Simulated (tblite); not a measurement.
# Saddle-point search of C4HF3GeN (charge −1)

The run: saddle-point search of C4HF3GeN, charge −1. Method and program: GFN2-xTB saddle search (eigenvector following) and harmonic vibrations, gas phase (tblite 0.8.0).

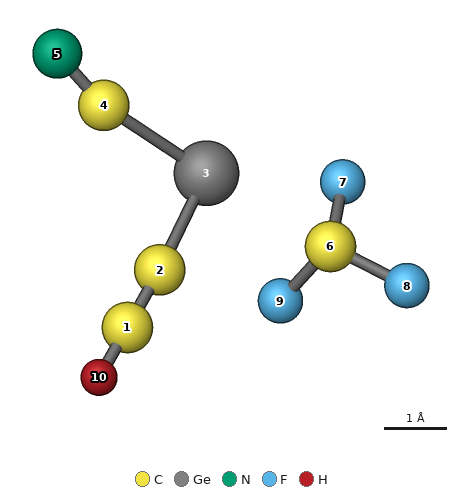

**Figure 1.** The input geometry (ball-and-stick view, seen at a tilt; atoms are numbered from 1 in the order of the input). Sticks mark near contacts.

The input:
```
{"job": {"xc": "GFN2-xTB", "basis": "xTB", "kind": "saddle"}, "charge": -1, "multiplicity": 1}
C      1.956164    -0.020458    -1.546363
C      1.036313     0.247329    -0.810263
Ge    -0.401811     0.738774     0.470245
C      0.508541     2.671543     0.521604
N      0.751574     3.786602     0.722351
C     -1.569836    -1.459677     0.410250
F     -2.266679    -1.111623     1.585363
F     -2.332195    -2.506662    -0.086413
F     -0.440347    -2.104847     0.932664
H      2.758277    -0.240982    -2.199439
```

The first line tells a small driver script what to run in tblite; the rest is the geometry in Å.

Run as:
```bash
OMP_NUM_THREADS=1 python <driver script> task.json out
```

The program's output:
```
step      E/eV     max force
  0    -768.01263   0.2044
  1    -768.02171   0.2309
  2    -768.02879   0.1882
  3    -768.03432   0.5555
  4    -768.03301   0.1366
  5    -768.03616   0.5006
  6    -768.03538   0.0709
  7    -768.03770   0.0526
  8    -768.04058   0.0481
  9    -768.04422   0.0763
 10    -768.04669   0.1559
 11    -768.04562   0.0362
 12    -768.04748   0.0323
 13    -768.04975   0.0506
 14    -768.05159   0.0608
 15    -768.05304   0.0634
 16    -768.05409   0.0492
 17    -768.05466   0.0596
 18    -768.05488   0.0132
 19    -768.05494   0.0105
 20    -768.05495   0.0017
lowest wavenumbers (cm-1): -72.4 31.7 44.4 61.0 83.0 103.6
```

Trajectory as extended XYZ (Å, eV, eV/Å), 12 frames, from step=0 to step=20:
```
10
Properties=species:S:1:pos:R:3:forces:R:3 step=0 energy=-768.01263
C     1.9562   -0.0205   -1.5464   -0.0690   0.0630   0.0340
C     1.0363    0.2473   -0.8103    0.0470  -0.0210  -0.0680
Ge   -0.4018    0.7388    0.4702   -0.0010   0.0310   0.2020
C     0.5085    2.6715    0.5216    0.0140   0.0310  -0.0920
N     0.7516    3.7866    0.7224    0.0040  -0.0580   0.0030
C    -1.5698   -1.4597    0.4102    0.0160  -0.0190  -0.0920
F    -2.2667   -1.1116    1.5854    0.0020   0.0080  -0.0090
F    -2.3322   -2.5067   -0.0864    0.0240  -0.0300  -0.0230
F    -0.4403   -2.1048    0.9327   -0.0130   0.0360   0.0270
H     2.7583   -0.2410   -2.1994   -0.0250  -0.0420   0.0180
10
Properties=species:S:1:pos:R:3:forces:R:3 step=1 energy=-768.02171
C     1.9017   -0.0167   -1.5308   -0.0340   0.0240   0.0130
C     0.9764    0.2556   -0.8041    0.0180  -0.0060  -0.0360
Ge   -0.4695    0.7787    0.4533    0.0210   0.0200   0.0880
C     0.5363    2.6678    0.5341    0.0380   0.1900  -0.0010
N     0.8400    3.7718    0.7207   -0.0460  -0.2240  -0.0320
C    -1.5431   -1.4657    0.3952    0.0110  -0.0410  -0.0120
F    -2.2951   -1.1250    1.5419    0.0210  -0.0230  -0.0530
F    -2.2459   -2.5517   -0.1093    0.0620   0.0360   0.0180
F    -0.4077   -2.0573    0.9717   -0.0650   0.0490   0.0010
H     2.7070   -0.2575   -2.1726   -0.0260  -0.0260   0.0130
10
Properties=species:S:1:pos:R:3:forces:R:3 step=3 energy=-768.03432
C     1.8012   -0.0629   -1.5159   -0.1060   0.0380   0.0740
C     0.8825    0.2803   -0.8086    0.1810  -0.0500  -0.1400
Ge   -0.5471    0.8474    0.4401    0.0010  -0.0090  -0.0050
C     0.5499    2.6837    0.5709    0.1820   0.5040   0.0990
N     0.9271    3.7675    0.7593   -0.1780  -0.5190  -0.0870
C    -1.4713   -1.4462    0.3761   -0.0570  -0.0340   0.0220
F    -2.3292   -1.1587    1.4624    0.0370  -0.0340  -0.0590
F    -2.0628   -2.5722   -0.1811    0.0680   0.0640   0.0440
F    -0.3486   -1.9649    1.0371   -0.0520   0.0220   0.0080
H     2.5984   -0.3739   -2.1403   -0.0770   0.0200   0.0450
10
Properties=species:S:1:pos:R:3:forces:R:3 step=5 energy=-768.03616
C     1.8228   -0.0218   -1.5351   -0.0060  -0.0040  -0.0060
C     0.8952    0.2808   -0.8246   -0.0100   0.0000   0.0080
Ge   -0.5319    0.8177    0.4433    0.0030   0.0090   0.0130
C     0.5625    2.6523    0.5705    0.1700   0.4650   0.0740
N     0.9534    3.7336    0.7402   -0.1660  -0.4630  -0.0640
C    -1.5001   -1.4596    0.3844   -0.0070  -0.0850   0.0550
F    -2.3812   -1.1462    1.4444    0.0660  -0.0540  -0.0970
F    -2.0660   -2.6108   -0.1482    0.0730   0.0940   0.0710
F    -0.3807   -1.9476    1.0884   -0.1230   0.0520  -0.0370
H     2.6260   -0.2983   -2.1633   -0.0010  -0.0130  -0.0160
10
Properties=species:S:1:pos:R:3:forces:R:3 step=7 energy=-768.03770
C     1.8186   -0.0355   -1.5318   -0.0060  -0.0030  -0.0050
C     0.8962    0.2786   -0.8194    0.0000   0.0010  -0.0030
Ge   -0.5328    0.8261    0.4413    0.0060   0.0060   0.0070
C     0.5634    2.6607    0.5741    0.0050   0.0280   0.0100
N     0.9345    3.7443    0.7471   -0.0040  -0.0320   0.0010
C    -1.4926   -1.4540    0.3828   -0.0020  -0.0260   0.0180
F    -2.3657   -1.1500    1.4492    0.0120  -0.0190  -0.0410
F    -2.0651   -2.5960   -0.1568    0.0400   0.0270   0.0210
F    -0.3747   -1.9521    1.0744   -0.0400   0.0270   0.0000
H     2.6182   -0.3223   -2.1609   -0.0100  -0.0080  -0.0070
10
Properties=species:S:1:pos:R:3:forces:R:3 step=9 energy=-768.04422
C     1.7799   -0.0692   -1.5423   -0.0320   0.0100   0.0180
C     0.8806    0.2847   -0.8185    0.0380  -0.0130  -0.0320
Ge   -0.5332    0.8434    0.4531    0.0050   0.0050   0.0020
C     0.5659    2.6760    0.5951    0.0070   0.0030   0.0040
N     0.9453    3.7536    0.7852    0.0010  -0.0090   0.0030
C    -1.4668   -1.4395    0.3746   -0.0110  -0.0460   0.0320
F    -2.4029   -1.1639    1.3928    0.0350  -0.0270  -0.0570
F    -1.9647   -2.6061   -0.1860    0.0420   0.0470   0.0430
F    -0.3641   -1.8902    1.1266   -0.0680   0.0250  -0.0150
H     2.5600   -0.3887   -2.1805   -0.0170   0.0050   0.0020
10
Properties=species:S:1:pos:R:3:forces:R:3 step=10 energy=-768.04669
C     1.7742   -0.0609   -1.5565    0.0290  -0.0150  -0.0310
C     0.8796    0.2825   -0.8235   -0.0450   0.0190   0.0370
Ge   -0.5270    0.8363    0.4585    0.0060   0.0150   0.0030
C     0.5758    2.6659    0.6012    0.0020  -0.0020   0.0030
N     0.9625    3.7409    0.7909    0.0030  -0.0020   0.0040
C    -1.4673   -1.4421    0.3762   -0.0080  -0.0890   0.0770
F    -2.4431   -1.1613    1.3563    0.0910  -0.0560  -0.1010
F    -1.9246   -2.6290   -0.1786    0.0540   0.0980   0.0840
F    -0.3800   -1.8603    1.1779   -0.1390   0.0370  -0.0600
H     2.5500   -0.3720   -2.2025    0.0060  -0.0060  -0.0170
10
Properties=species:S:1:pos:R:3:forces:R:3 step=12 energy=-768.04748
C     1.7670   -0.0747   -1.5529   -0.0050   0.0010  -0.0030
C     0.8784    0.2848   -0.8194    0.0030  -0.0010  -0.0030
Ge   -0.5262    0.8438    0.4619    0.0030   0.0020   0.0010
C     0.5730    2.6759    0.6028    0.0030   0.0000   0.0030
N     0.9538    3.7520    0.7980    0.0030  -0.0030   0.0030
C    -1.4606   -1.4368    0.3738   -0.0010  -0.0170   0.0150
F    -2.4325   -1.1692    1.3566    0.0080  -0.0090  -0.0280
F    -1.9164   -2.6179   -0.1884    0.0210   0.0130   0.0160
F    -0.3748   -1.8597    1.1668   -0.0290   0.0140   0.0020
H     2.5383   -0.3980   -2.1991   -0.0060   0.0010  -0.0060
10
Properties=species:S:1:pos:R:3:forces:R:3 step=14 energy=-768.05159
C     1.7526   -0.0728   -1.5753   -0.0130   0.0050   0.0060
C     0.8807    0.2823   -0.8198    0.0140  -0.0060  -0.0120
Ge   -0.5124    0.8379    0.4760    0.0030   0.0050   0.0010
C     0.5836    2.6720    0.6114    0.0030   0.0040   0.0030
N     0.9738    3.7431    0.8157    0.0010  -0.0060   0.0010
C    -1.4518   -1.4386    0.3762   -0.0040  -0.0310   0.0380
F    -2.4881   -1.1697    1.2895    0.0380  -0.0200  -0.0430
F    -1.8434   -2.6442   -0.1819    0.0190   0.0320   0.0290
F    -0.4054   -1.8177    1.2478   -0.0540   0.0150  -0.0220
H     2.5103   -0.3923   -2.2395   -0.0080   0.0030  -0.0010
10
Properties=species:S:1:pos:R:3:forces:R:3 step=16 energy=-768.05409
C     1.7398   -0.0672   -1.5963   -0.0130   0.0050   0.0090
C     0.8862    0.2797   -0.8163    0.0150  -0.0060  -0.0130
Ge   -0.4957    0.8306    0.4936    0.0020   0.0030   0.0010
C     0.5947    2.6693    0.6174    0.0020   0.0020   0.0010
N     0.9939    3.7365    0.8247    0.0000  -0.0030   0.0000
C    -1.4403   -1.4425    0.3831   -0.0060  -0.0220   0.0330
F    -2.5372   -1.1720    1.2192    0.0360  -0.0150  -0.0300
F    -1.7762   -2.6642   -0.1748    0.0100   0.0250   0.0210
F    -0.4477   -1.7906    1.3298   -0.0400   0.0090  -0.0230
H     2.4825   -0.3797   -2.2805   -0.0060   0.0020   0.0020
10
Properties=species:S:1:pos:R:3:forces:R:3 step=18 energy=-768.05488
C     1.7289   -0.0653   -1.6105   -0.0040   0.0010   0.0020
C     0.8903    0.2788   -0.8134    0.0040  -0.0010  -0.0040
Ge   -0.4827    0.8270    0.5069    0.0000   0.0010   0.0000
C     0.6032    2.6696    0.6227    0.0000   0.0000   0.0000
N     1.0057    3.7353    0.8312    0.0000   0.0000   0.0000
C    -1.4295   -1.4446    0.3895    0.0000  -0.0060   0.0110
F    -2.5666   -1.1753    1.1666    0.0100  -0.0030  -0.0080
F    -1.7270   -2.6744   -0.1708    0.0020   0.0060   0.0050
F    -0.4816   -1.7756    1.3865   -0.0110   0.0020  -0.0070
H     2.4593   -0.3755   -2.3087   -0.0020   0.0010   0.0010
10
Properties=species:S:1:pos:R:3:forces:R:3 step=20 energy=-768.05495
C     1.7259   -0.0632   -1.6164    0.0000   0.0000   0.0000
C     0.8924    0.2787   -0.8131    0.0000   0.0000   0.0000
Ge   -0.4771    0.8244    0.5119    0.0000   0.0000   0.0000
C     0.6061    2.6692    0.6241    0.0000   0.0000   0.0000
N     1.0095    3.7345    0.8328    0.0000   0.0000   0.0000
C    -1.4252   -1.4463    0.3928    0.0010  -0.0010   0.0010
F    -2.5765   -1.1743    1.1466    0.0010  -0.0010  -0.0010
F    -1.7112   -2.6785   -0.1678    0.0000   0.0010   0.0010
F    -0.4963   -1.7729    1.4085   -0.0010   0.0000  -0.0010
H     2.4523   -0.3714   -2.3196    0.0000   0.0000   0.0000
```

Key numbers:

| quantity | value |
| --- | --- |
| outcome | converged |
| total energy | −768.0550 eV |
| point group | C1 |
| hardware | 1 CPU thread, shared host |
| wall time | 3 s |
| peak memory | 0.19 GiB |

Hardware: one thread of Arm Neoverse V1. The machine was shared with other jobs.
